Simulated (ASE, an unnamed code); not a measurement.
# Convergence of a linear-scaling basis for wurtzite SiC, size series (252 atoms), part 2 of 2

Wanted: errors and times of a linear-scaling basis for wurtzite SiC, size series (252 atoms). A setting counts as converged where the r.m.s. difference of forces stays under 1 % of the r.m.s. force.

unnamed code; Kohn-Sham DFT, LDA, PAW (set soft_2), plane waves.

The cell: 126 Si and 126 C. The Brillouin zone is sampled at Γ only, in a cell whose shortest periodic width is 8 Å.

So far. Step 2 (Plane-wave single point): Mean Löwdin charges: C -0.99, Si +1.07 e (they miss 0.99 % of the electrons, so they add up to more than the cell's charge).

## 3. Distances and neighbours (continued)

A closer look about Si1, which bears the longest force: 10 atoms, nearest first, numbered in the order of the input, with positions taken from that point.

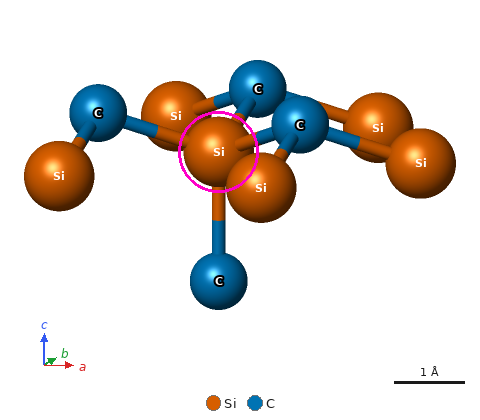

The atoms of the table, within 3.1 Å (arrows a, b, c point along x, y, z); some may hide others; the central atom is ringed.

```tsv
atom	x	y	z	distance (Å)	bonds	Löwdin charge (e)	Fx	Fy	Fz (eV/Å)
Si1	0.00	0.00	0.00	0.00	4	1.07	0.000	0.000	0.203
C2	0.00	1.78	0.63	1.88	4	-0.99	0.000	0.000	-0.203
C226	-1.54	-0.89	0.63	1.88	4	-0.99	0.000	0.000	-0.203
C58	1.54	-0.89	0.63	1.88	4	-0.99	0.000	0.000	-0.203
C28	0.00	0.00	-1.89	1.89	4	-0.99	0.000	0.000	-0.203
Si29	-1.54	2.66	0.00	3.08	4	1.07	0.000	0.000	0.203
Si113	1.54	2.66	0.00	3.08	4	1.07	0.000	0.000	0.203
Si225	-1.54	-2.66	0.00	3.08	4	1.07	0.000	0.000	0.203
Si57	1.54	-2.66	0.00	3.08	4	1.07	0.000	0.000	0.203
Si85	3.08	0.00	0.00	3.08	4	1.07	0.000	0.000	0.203
```

The column of bonds counts only the pairs C-Si within 2.27 Å; other neighbours, such as metal atoms beside each other in a compound, aren't counted, and periodic images can show an atom twice.

## 4. Support functions medium

The cell is solved in localised support functions. The level medium gives here a grid of 48×48×162 points and a radius of 3.44 Å.

This step: Kohn-Sham DFT, LDA, PAW (set soft_2), localised support functions (medium) (unnamed code).

File input.yaml:

```yaml
crystal:
  lattice:
    - [9.228, 0.0, 0.0]
    - [-4.614, 7.99168, 0.0]
    - [0.0, 0.0, 35.336]
  atoms:
    [... the 252 atom lines of step 2 ...]
kpoints:
  mp_grid: { grid: [1, 1, 1] }
hamiltonian:
  xc: lda
scf:
  occupations: { method: gaussian, width: 0.05 }
  eigensolver: { kind: { support_functions: { accuracy: medium } } }
  max_iter: 150
output:
  forces: true
  eigenvalues: true
```

Run with:

```console
> dft run input.yaml --threads 32 --pin off --max-ram 92160MiB --backend cuda --events-out ev --progress --plain --runs-dir out --max-vram 78GiB
```

The program printed:

```text
Warning: scf.eigensolver.kind.support_functions: disabling space-group detection — the functions' gradient is summed over unrotated k-points, so no spatial operation reduces the k-mesh or symmetrises the density; time reversal is kept, so that k and −k are solved as one point where they differ and the mesh holds both, and exact exchange and, on two spinor components, a DFT+U term hold to it where the run has them: [...]
settings of this run that can trade accuracy for cost: scf.eigensolver.kind.support_functions [...]
[...]
device memory: the entry about to start is reckoned to put 6.1 GiB on a device that reports 141.7 GiB free (of which the cap on the GPU budget leaves the run 78.0 GiB)
GPU FFT provider: cuFFT
GPU libraries: cuBLAS 13.8.1, cuFFT 12.4.0, cuSOLVER 12.3.2
GPU matrix products: emulated (plane waves: as basis.precision tells), large ones in fixed point in workspaces of 1.00 GiB
Crystal: 252 atoms, lattice volume = 2605.932 Å³
Basis set: ecut = 420 eV, 50987 PW (Γ)
Bands: 605, of which v1, the nominal top of the filled ones, is band 504 counted from 1 (503 counted from 0)
Symmetry: 1 space group operations
k-points: 1
[...]
GPU buffer pool allocated for 983040 grid points (all kernels)
Eigensolver: Support functions (medium, 48×48×162 points, laid for a spacing of at most 0.228497 Å, radius 3.441444 Å, 2 species' potentials softened for the grid, 2 wholly corrected for its errors in the mean over positions, 2 with the egg-box correction, energy correction by stochastic trace)
[...]
SCF iter   1: F=—  HF=-107463.922398 eV  |F-HF|=—  |Δ(HF+E_count)|=         —  Δρ=1.39e-1  dr2=6.18e2  ethr=1.00e-1
[...]
SCF iter   8: F=—  HF=-107343.146220 eV  |F-HF|=—  |Δ(HF+E_count)|=   8.27e-3  Δρ=3.22e-5  dr2=1.98e-5  ethr=7.24e-9  κ⁻¹=2.3e-7(r=6)
SCF iter   9: F=-107343.151488 eV  HF=-107343.151488 eV  |F-HF|=9.22e-8  |Δ(HF+E_count)|=   5.27e-3  Δρ=4.03e-6  dr2=3.32e-7  ethr=1.97e-9
SCF 1 converged in 9 iterations: F = -107343.193055 eV  dr2 = 3.32e-7
[...]
SCF converged after 9 iterations
Stability not checked: this state was not tested for a lower state beside it, because the mixer in use, unlike msr1, does not test its closes by its own steps (another_mixer; see scf.mixing.algorithm and scf.lower_state_search)
Free energy (F): -107343.193055 eV
[...]
Internal energy: -107343.193055 eV  (E = F + TS)
E sigma→0 (E₀):  -107343.193055 eV
Fermi energy:    10.522755 eV
[...]
Σ components = -107343.193055   (vs F -107343.193055, Δ=0.00e0)
--- Forces (eV/Å), atoms counted from 1 ---
[... 252 lines of forces left out ...]
  max |Σ_I F_I| component: 4.68e-2 eV/Å
--- Band table (eV) ---
[... left out ...]
```

Run time: 4.3 s. Hardware: 1 × NVIDIA GB200 with 32 threads of Arm Neoverse V2, shared host; peak memory 1.3 GiB.

That memory is the host's; the program planned up to 6.1 GiB on the GPU.

The program notes that the band table was not solved further than the SCF left it and it switched symmetry off.

Keys that differ from the reference: support_functions.accuracy = "medium" and scf.max_iter = 150.

Forces differ from the reference by 2.2 meV/Å r.m.s., 1.9 % of their size, over a tolerance of 1 %; the energy by -2.7 meV/atom. The two runs also began from different starting densities, which bears on cycles and time.

## 5. What each setting buys

Each row is set against the plane-wave reference (Kohn-Sham DFT, LDA, PAW (set soft_2), plane waves; r.m.s. force component 0.117 eV/Å). Energies are set beside the reference only for runs with its functional, potentials and electron count. Times are for 1 × NVIDIA GB200 with 32 threads of Arm Neoverse V2, shared host. The reference's time includes the DOS and the stress, which some other runs skip.

```tsv
run	Δ force, r.m.s. (meV/Å)	share of r.m.s. force (%)	Δ energy (meV/atom)	Δ gap (eV)	cycles	time	host memory (GiB)
reference	-	-	-	-	6	2.7 s	1.4
support functions medium	2.24	1.91	-2.73	5.0e-4	9	4.3 s	1.3
```

## 6. Results

| Property | Result |
| --- | --- |
| free energy per atom | -425.9623 eV/atom |
| density | 3.219 g/cm³ |
| pressure | -3.495 GPa |
| r.m.s. force component | 0.1172 eV/Å |
| gap (highest filled to lowest empty level) | 2.046 eV |
| wall time of the 2 DFT runs | 7.1 s |

**Reading.** Against plane waves at 420 eV, the forces differ by 2.2 meV/Å (1.9 %) with support functions medium. At 252 atoms the run with support functions medium takes roughly 1.6 times the time of plane waves (whose run also made extra analyses, so the like-for-like ratio is larger), in 9 SCF cycles against 6. Differences between support functions and plane waves include what basis error the plane-wave run still has.

Between filled and empty levels lie 2.05 eV at Γ alone; the mesh holds the band edges only if they fold onto it, so the gap at this level can be narrower or closed, while local or semilocal functionals tend to narrow gaps against experiment. Counting bonds as in the table, all C atoms have 4 and all Si atoms have 4 bonded neighbours.

**Limits.** The geometry was built by rule and isn't relaxed at this level: its force components are 0.12 eV/Å r.m.s. The stress is far from hydrostatic: its diagonal is -2.0, -2.0, -6.4 GPa, compression counted positive. The pressure of -3.5 GPa says that the cell would shrink at this level of theory.

[Logs are printed without paths, hosts, clocks, repeated set-up lines and the standing remarks that a program may print on its own settings, such as how far it seeks lower states.]

[Hosts, paths, dates, database ids (printed as entryN), source tags and the programs' standing remarks are cut or masked in the printed files.]
